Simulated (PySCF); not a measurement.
Atomic calculation, with input and output: Tl²⁺

- system: Tl²⁺, configuration 1s2 2s2 2p6 3s2 3p6 3d10 4s2 4p6 4d10 4f14 5s2 5p6 5d10 6s1, multiplicity 2.
- method: unrestricted HF, jorge-DZP-DKH, non-relativistic, point nucleus (PySCF)

### Input
```python
from pyscf import gto, scf, dft, mp, cc
import basis_set_exchange as bse
mol = gto.M(atom="Tl 0 0 0", charge=2, spin=1, symmetry="D2h",
            basis=gto.basis.parse(bse.get_basis("jorge-DZP-DKH", elements=["Tl"], fmt="nwchem", header=False)))
mf = scf.UHF(mol)
mf.irrep_nelec = {'Ag': (12, 11), 'B1g': (3, 3), 'B2g': (3, 3), 'B3g': (3, 3), 'Au': (1, 1), 'B1u': (6, 6), 'B2u': (6, 6), 'B3u': (6, 6)}
mf.kernel()
```

The script is an equivalent of what the driver set up; the driver started from orbitals of its own, so the log can be shorter than this script's would be, and it computed the properties (radii, ⟨L²⟩, response) afterwards. It held the occupations shell by shell, which the script's counts by irreducible representation don't always enforce.

Hardware: 1 thread of Arm Neoverse V1, 23 GiB of memory available, shared host.

Launched within a batch (the task file carries these settings):
```bash
OMP_NUM_THREADS=1 python <driver script> TASK.json OUT
```

### Output (extracts)
```
damping factor = 0
level_shift factor = 0
DIIS = <class 'pyscf.scf.diis.CDIIS'>
diis_start_cycle = 1
diis_space = 10
diis_damp = 0
SCF conv_tol = 1e-09
SCF conv_tol_grad = None
number electrons alpha = 40  beta = 39
cycle= 1 E= -18396.5627043226  delta_E= -1.31e-10  |g|= 4.97e-06  |ddm|= 3.24e-05
converged SCF energy = -18396.5627043226  <S^2> = 0.75000736  2S+1 = 2.0000074
```

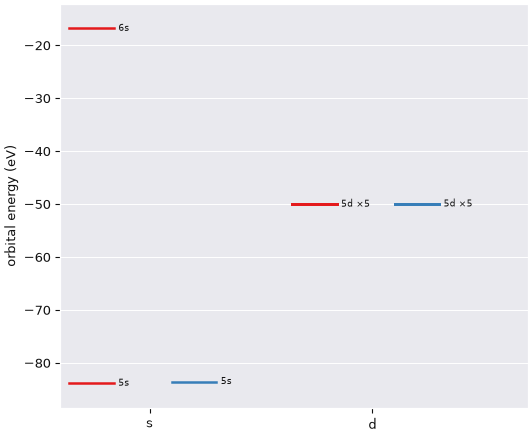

Orbital energies of the mean field, from the top down to −83.8 eV, by angular momentum, α spin at the left of each column and β at the right; ×n counts the orbitals under one label. The highest filled orbital is 6s α at −16.8 eV, the lowest empty one p α at −13.6 eV.

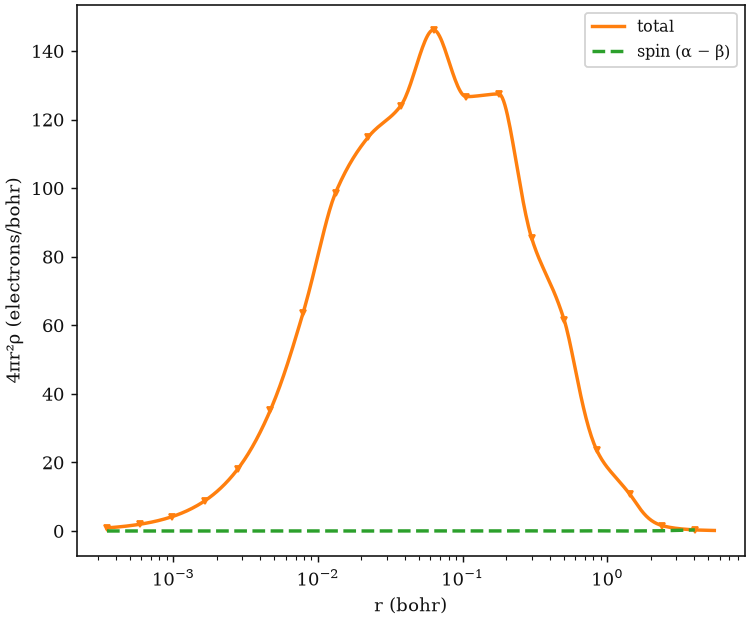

Spherically averaged radial density 4πr²ρ of the mean field and its spin part; markers are the stored points, which are sparse, and the line is a monotone interpolation between them. The largest stored value is 146 electrons/bohr at r = 0.063 bohr. Root-mean-square radii of the shells: 4f 0.504, 4s 0.583, 5p 1.12, 5d 1.40, 5s 1.77, 6s 4.62 bohr.

### What the run reported

- outcome: converged
- total energy: −18396.5627 hartree
- kinetic energy: 18734.1692 hartree
- −E/T (1 by the virial theorem at the basis-set limit): 0.9820
- ⟨S²⟩: 0.750
- SCF iterations: 1
- wall time: 0.63 s

### What is odd here

One thing in this input was made odd on purpose: basis contracted for another Hamiltonian. The program ran to the end. Its numbers are those of this setting; this run alone doesn't show how far the oddity moves them. Relativity is left out, which matters for an atom this heavy.
